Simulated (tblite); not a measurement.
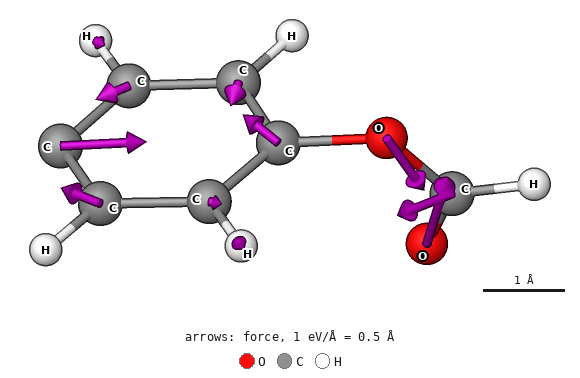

Starting geometry of C7H5O2 (multiplicity 2) with the computed forces as purple arrows. A ball-and-stick model, seen from a free direction.

The calculation used tblite, GFN2-xTB geometry optimisation, gas phase. 

Is this structure relaxed? If not, where do the atoms go?

Answer. It isn't relaxed: the largest force vector, on an O atom, is 3.28 eV/Å. The final displacements follow the starting forces only in part (cosine between the two patterns 0.31). The energy falls by 6.20 kcal/mol in 106 geometry steps. The atom that moves furthest after the best rigid fit is an O atom (1.54 Å). Largest moves by element: O 1.54 Å, H 0.61 Å, C 0.37 Å. Some distances before and after: C–O 1.375 → 1.321 Å, C–O 1.232 → 1.195 Å, C–C 1.397 → 1.362 Å, C–C 1.410 → 1.388 Å. Bond angles that change, for instance: C–O–C 114.5° → 124.8°, O–C–C 119.6° → 113.9°, O–C–C 119.7° → 124.8°. Among other motions, torsion angles change about C–O by about 70°. The run took 0.63 s on 1 thread of Arm Neoverse V1, on a shared host.
